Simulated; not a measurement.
# SiH5 (doublet): trial inputs and their diagnosis at distance Si1–H5 along a hydrogen transfer = 1.485 Å

1 input is run for SiH5 (doublet) as typed; the log has to tell whether the result can be used and what must change.

Method: the settings change from run to run; program: unnamed code, Gaussian basis.

13 further runs of the same task are left out: 2 that didn't finish, 11 set aside as unsound or not needed.

## 1. The system

The geometry derives from fragments relaxed apart (PBE0/def2-TZVP) and kept rigid, so it is no stationary point. A hydrogen atom is moved between rigid fragments.

6 atoms, charge 0, spin multiplicity 2.

Atoms are counted from 1 here; the program's logs count them from 0.

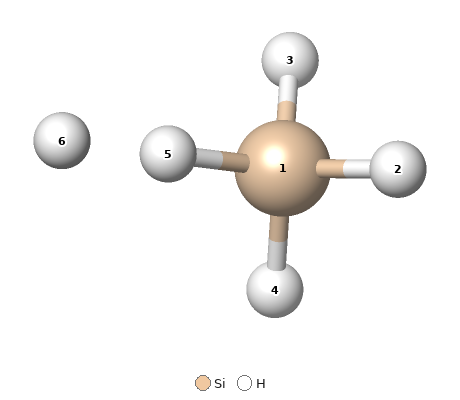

The structure; silicon light orange, hydrogen white; atoms are numbered from 1 in the order of the file.

## 2. Input 1

Input file in.yaml:

```yaml
crystal:
  periodic: [false, false, false]
  atoms:
    - {symbol: Si, position_ang: [-0.087025, 0.000000, 0.000000]}
    - {symbol: H, position_ang: [-0.581896, 1.399708, 0.000000]}
    - {symbol: H, position_ang: [-0.581896, -0.699854, 1.212183]}
    - {symbol: H, position_ang: [-0.581896, -0.699854, -1.212183]}
    - {symbol: H, position_ang: [1.397590, 0.000000, 0.000000]}
    - {symbol: H, position_ang: [2.772975, 0.000000, 0.000000]}
basis:
  gaussian: {orbitals: 6-31G}
magnetization: {spin_polarized: false, initial_magnetization: 1}
hamiltonian: {pseudopotentials: {relativity: none}}
correlation: {method: mp4, electrons: all}
```

Launch:

```console
> dft run in.yaml --threads 1 --pin off --events-out ev --progress --plain --max-ram 2393MiB
```

Log:

```text
Error: YAML parse error: error: line 14 column 23: unknown variant `mp4`, expected one of mp2, rpa, ccsd, ccsd_t, bccd, bccd_t, ccsdt, ccsdt_q, ccsdt_q_b, ccsdtq, fci, sc_nevpt2, fic_nevpt4_sd, fic_mrcisd_q, fic_mrcisd_q_relaxed
  --> <input>:14:23
   |
12 | magnetization: {spin_polarized: false, initial_magnetization: 1}
13 | hamiltonian: {pseudopotentials: {relativity: none}}
14 | correlation: {method: mp4, electrons: all}
   |                       ^ unknown variant `mp4`, expected one of mp2, rpa, ccsd, ccsd_t, bccd, bccd_t, ccsdt, ccsdt_q, ccsdt_q_b, ccsdtq, fci, sc_nevpt2, fic_nevpt4_sd, fic_mrcisd_q, fic_mrcisd_q_relaxed
```

Wall time 0.03 s (1 thread of Intel Xeon 6975P-C, shared host).

Diagnosis: The run was refused. The method's name isn't one that the program knows. To mend it, name one from the list in the message.

## 3. Summary

| input | level | ended | cause | time |
| --- | --- | --- | --- | --- |
| 1 | 'mp4'/6-31G | refused | the method's name isn't one that the program knows | 0.03 s |

1 refused.
